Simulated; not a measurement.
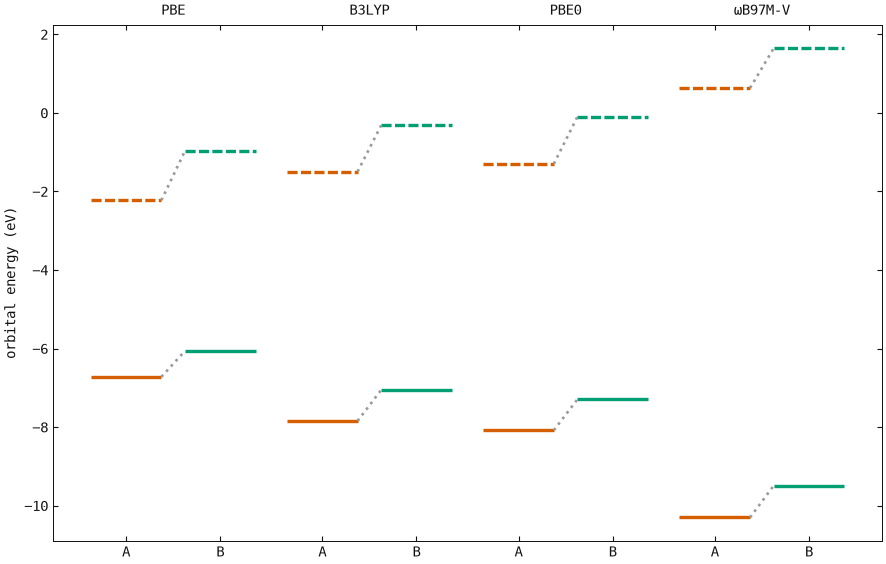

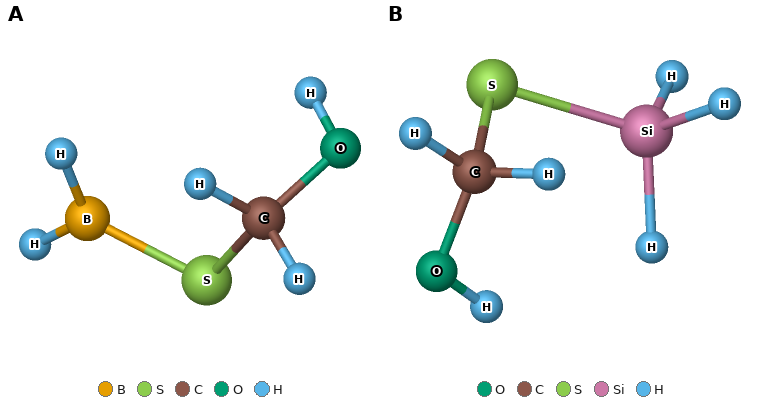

One change: A, CH₅BOS (SMILES BSCO), becomes B, CH₆OSSi (SMILES OCS[SiH3]). BH₂ on S is replaced by SiH₃. HOMO (solid) and LUMO (dashed) computed in def2-TZVPP at PBE0-D4/def2-TZVP geometries, both minima by their frequencies, gas phase. Empty levels above zero depend strongly on the basis.

**What does the change do to HOMO and LUMO?**

PBE: the HOMO rises by 0.66 eV, the LUMO rises by 1.25 eV, and the separation goes from 4.50 to 5.09 eV. B3LYP: the HOMO rises by 0.79 eV, the LUMO rises by 1.18 eV, and the separation goes from 6.35 to 6.74 eV. PBE0: the HOMO rises by 0.79 eV, the LUMO rises by 1.20 eV, and the separation goes from 6.78 to 7.19 eV. ωB97M-V: the HOMO rises by 0.81 eV, the LUMO rises by 1.01 eV, and the separation goes from 10.93 to 11.13 eV.

**Do the functionals agree on the effect?**

They agree on the direction for both levels; the HOMO shift lies between 0.66 and 0.81 eV and the LUMO shift between 1.01 and 1.25 eV, while the separations themselves differ by up to 6.4 eV between functionals.

Note: one conformer of each flexible molecule.
